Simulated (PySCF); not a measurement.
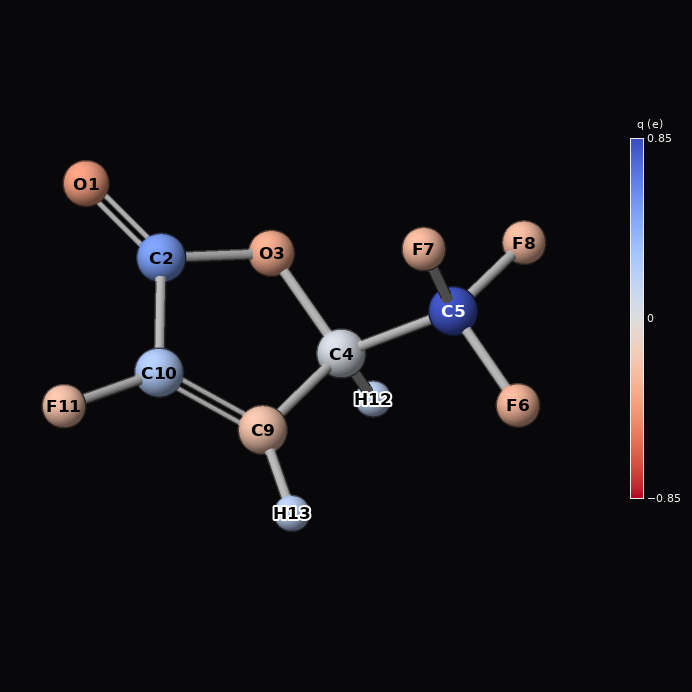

Atoms are coloured by their IAO charges. The computed structure is the end point of a GFN2-xTB optimisation. No frequency run is at hand to confirm it as a minimum. Properties computed with PBE0/pcSseg-1, gas phase (PySCF 2.14.0).

Give the IAO charges atom by atom.

```csv
atom,value (e)
O1,−0.39
C2,0.50
O3,−0.33
C4,0.04
C5,0.81
F6,−0.28
F7,−0.27
F8,−0.26
C9,−0.21
C10,0.24
F11,−0.22
H12,0.18
H13,0.19
```

The PBE0/pcSseg-1 NMR shielding run behind this (13 atoms in its input) took 37 s on one thread of Arm Neoverse V1, with a peak memory of 0.85 GiB. The host was shared, so the time is rough.
